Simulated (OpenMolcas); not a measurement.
## Run report: Cm⁴⁺ complex, multiconfigurational calculation (part 2 of 2)

The same run, continued: Cm⁴⁺ with 4 ligands (F; tetrahedron, 2.14 Å), with no charges around it. Method: state-averaged CASSCF, active space 6 electrons in the shell 5f, basis ANO-RCC-VDZP on the metal and ANO-RCC-VDZP on the ligands, DKH2 scalar Hamiltonian, spin-orbit coupling by RASSI with atomic mean-field integrals (OpenMolcas).

**Output (extracts), continued**
```
--- RASSI ---
SPIN-FREE ENERGIES:
  (Shifted by EMIN (a.u.) =     -31589.6274970763)

 SF State       Relative EMIN(au)   Rel lowest level(eV)    D:o, cm**(-1)

     1             0.0000000000        0.0000000000              0.0000
     2             0.0091582646        0.2492090758           2010.0068
     3             0.0091582646        0.2492090758           2010.0068
     4             0.0091582646        0.2492090758           2010.0068
     5             0.0105637870        0.2874552896           2318.4833
     6             0.0105637870        0.2874552896           2318.4833
     7             0.0105637870        0.2874552896           2318.4833
     8             0.0955018404        2.5987374650          20960.2312
     9             0.0955018404        2.5987374650          20960.2312
    10             0.0971444624        2.6434354884          21320.7451
    11             0.0971444624        2.6434354884          21320.7451
    12             0.0971444624        2.6434354884          21320.7451
    13             0.1024327424        2.7873369189          22481.3884
    14             0.1024327424        2.7873369189          22481.3884
    15             0.1025756852        2.7912265901          22512.7607
    16             0.1025756852        2.7912265901          22512.7607
    17             0.1025756852        2.7912265901          22512.7607
    18             0.1028794826        2.7994933389          22579.4365
    19             0.1089371534        2.9643309566          23908.9416
    20             0.1089371534        2.9643309566          23908.9416
    21             0.1089371534        2.9643309566          23908.9416
    22             0.1089498476        2.9646763846          23911.7276
    23             0.1089498476        2.9646763846          23911.7276
    24             0.1089498476        2.9646763846          23911.7276
    25             0.1105722382        3.0088238829          24267.8012
    26             0.1105722382        3.0088238829          24267.8012
    27             0.1105722382        3.0088238829          24267.8012
    28             0.1107030528        3.0123835279          24296.5117
    29             0.1107030528        3.0123835279          24296.5117
    30             0.1112614507        3.0275783105          24419.0659
    31             0.1112614507        3.0275783105          24419.0659
    32             0.1112614507        3.0275783105          24419.0659
    33             0.1132645700        3.0820859617          24858.6997
    34             0.1132645700        3.0820859617          24858.6997
    35             0.1141139640        3.1051991510          25045.1202
    36             0.1141139640        3.1051991510          25045.1202
    37             0.1141139640        3.1051991510          25045.1202
    38             0.1160184590        3.1570231008          25463.1085
    39             0.1247570875        3.3948132947          27381.0158
    40             0.1247570875        3.3948132947          27381.0158
Eigenvalues of complex Hamiltonian:
   -----------------------------------
  (Shifted by EMIN (a.u.) =     -31589.6274970763)

 SO State       Relative EMIN(au)   Rel lowest level(eV)    D:o, cm**(-1)

     1            -0.0636748036        0.0000000000              0.0000
     2            -0.0516095747        0.3283116036           2648.0117
     3            -0.0516095747        0.3283116035           2648.0117
     4            -0.0516095747        0.3283116038           2648.0117
     5            -0.0371065393        0.7229593010           5831.0600
     6            -0.0371065394        0.7229592999           5831.0600
     7            -0.0371065393        0.7229593008           5831.0600
     8            -0.0348536469        0.7842636265           6325.5127
     9            -0.0348536469        0.7842636273           6325.5127
    10            -0.0235268278        1.0924820770           8811.4622
    11            -0.0235268278        1.0924820766           8811.4622
    12            -0.0235268278        1.0924820763           8811.4622
    13            -0.0229759380        1.1074725526           8932.3685
    14            -0.0229759380        1.1074725527           8932.3685
    15            -0.0229759380        1.1074725509           8932.3685
    16            -0.0225132714        1.1200623522           9033.9121
    17            -0.0166524636        1.2795430548          10320.2107
    18            -0.0124519342        1.3938452851          11242.1204
    19            -0.0124519342        1.3938452842          11242.1204
    20            -0.0124519342        1.3938452840          11242.1204
    21            -0.0104888001        1.4472648843          11672.9785
    22            -0.0104888001        1.4472648837          11672.9785
    23            -0.0100947567        1.4579873508          11759.4610
    24            -0.0100947567        1.4579873499          11759.4610
    25            -0.0100947567        1.4579873506          11759.4610
    26            -0.0045514586        1.6088281770          12976.0743
    27            -0.0045514586        1.6088281763          12976.0743
    28            -0.0045514586        1.6088281768          12976.0743
    29            -0.0031653527        1.6465460394          13280.2894
    30            -0.0031653527        1.6465460403          13280.2894
    31            -0.0031653527        1.6465460397          13280.2894
    32            -0.0010746760        1.7034362500          13739.1399
    33            -0.0010746761        1.7034362488          13739.1399
    34            -0.0010727140        1.7034896386          13739.5705
    35            -0.0010727140        1.7034896393          13739.5705
    36            -0.0010727140        1.7034896395          13739.5705
    37             0.0047408127        1.8616837605          15015.4922
    38             0.0047408127        1.8616837603          15015.4922
    39             0.0047408127        1.8616837602          15015.4922
    40             0.0047515623        1.8619762714          15017.8514
    41             0.0048715237        1.8652405886          15044.1799
Weights of the five most important spin-orbit-free states for each spin-orbit state.

 SO State  Total energy (au)           Spin-free states, spin, and weights
 -------------------------------------------------------------------------------------------------------
    1        -0.063675       1 3.0  0.1108    2 3.0  0.0750    3 3.0  0.0750    4 3.0  0.0750    6 3.0  0.0739
    2        -0.051610       1 3.0  0.1460    4 3.0  0.1221   11 2.0  0.1043    5 3.0  0.0986    7 3.0  0.0882
    3        -0.051610       2 3.0  0.1660    1 3.0  0.1460   10 2.0  0.1050    7 3.0  0.1035    6 3.0  0.0817
    4        -0.051610       3 3.0  0.1492    1 3.0  0.1460    6 3.0  0.1051   12 2.0  0.1032    4 3.0  0.1026
    5        -0.037107       1 3.0  0.3267    3 3.0  0.1602    4 3.0  0.1289    5 3.0  0.0627    6 3.0  0.0540
    6        -0.037107       1 3.0  0.3267    3 3.0  0.1349    2 3.0  0.1230    4 3.0  0.0828    5 3.0  0.0780
    7        -0.037107       1 3.0  0.3267    2 3.0  0.1661    4 3.0  0.1290    6 3.0  0.0910   11 2.0  0.0506
    8        -0.034854       6 3.0  0.1800    7 3.0  0.1723    5 3.0  0.1708    3 3.0  0.1151    2 3.0  0.1038
    9        -0.034854       5 3.0  0.1779    7 3.0  0.1765    6 3.0  0.1688    4 3.0  0.1192    2 3.0  0.0956
   10        -0.023527       1 3.0  0.1873    7 3.0  0.1532    5 3.0  0.1528    6 3.0  0.1209    3 3.0  0.1095
   11        -0.023527       1 3.0  0.1873    6 3.0  0.1509    7 3.0  0.1454    2 3.0  0.1360    5 3.0  0.1306
   12        -0.023527       1 3.0  0.1873    6 3.0  0.1550    5 3.0  0.1435    7 3.0  0.1283    4 3.0  0.1104
```

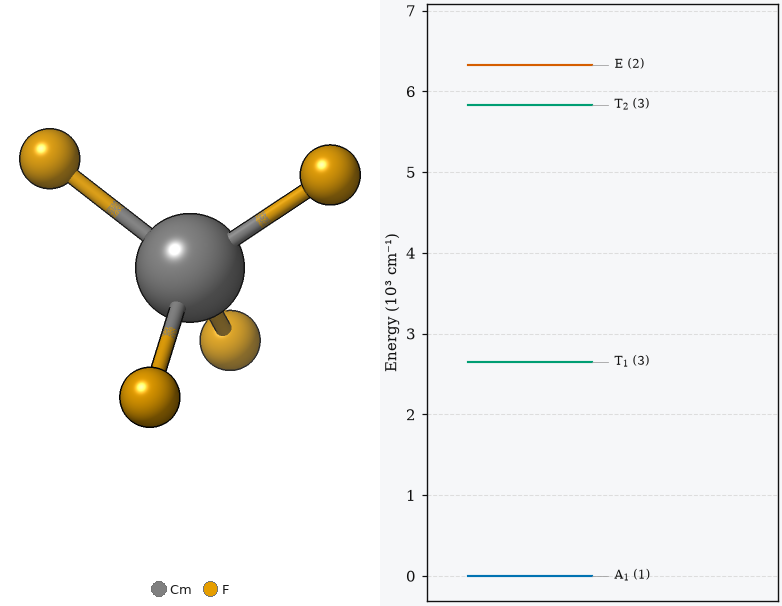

Cm⁴⁺ (5f⁶) with 4 ligands, F⁻, at 2.14 Å (arrangement: tetrahedron, Td), and its levels. Labels give the representation in O, Td, D4 or D3 as the site allows (double group for half-integer spin) where it could be assigned and, in brackets, the degeneracy; spin-free states, where drawn, share the zero of the spin-orbit levels. The ground level is A₁, non-degenerate, 56 % from states of spin multiplicity 7 (of the 140 states of multiplicity 5, 88 enter the spin-orbit step). The next level lies at 2,650 cm⁻¹ (T₁). The active orbitals hold 96 to 99 % metal character (Löwdin), and the Mulliken charge of the metal is +2.73.

**Key numbers**

```tsv
quantity	value
outcome	converged
energy of the lowest spin-free term	−31589.62750 hartree
energy of the lowest spin-orbit level	−31589.69117 hartree
largest spread among components of a term	0.0 cm⁻¹
hardware	1 thread of Arm Neoverse V2, 24 GiB of memory available, shared host
wall time	2.7 min
peak memory	1 GiB
```

**Remarks**

Without dynamic correlation the splittings between terms come out too large, often by 20 to 50 %. To bear in mind: high states of lower spin cut, order of 5f levels may be wrong; covalent bonds, ligand orbitals missing from the active space; distances are set from ionic radii, not optimised; spin-free states above about 40,000 cm⁻¹ are left out of the spin-orbit step.
